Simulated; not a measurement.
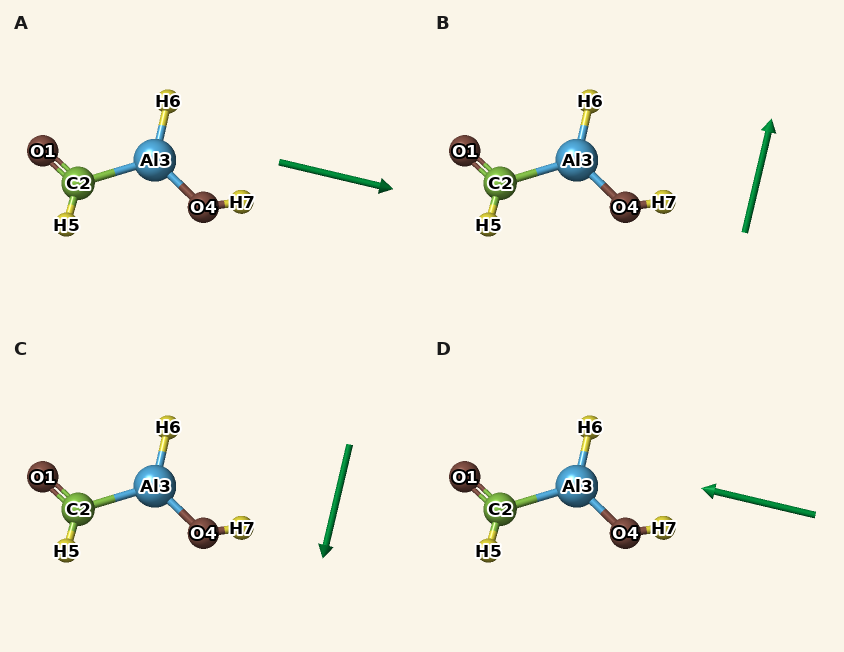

The same molecule four times, each with an arrow. The geometry was computed by an optimisation with PBE-D4/def2-SVP. No frequency run is at hand to confirm it as a minimum. Method: RKS PBE-D4/def2-SVP.

**Which arrow points along the dipole moment, from the negative to the positive end?**

A. The dipole moment is 2.63 D; it points from the side of O1 to the side of H7 (the outermost atoms at the two ends).

Cost: the run behind this (7 atoms in its input) took 14 s (wall time) on 2 threads of Arm Neoverse V1. The host was shared with other jobs. The program was a development build.
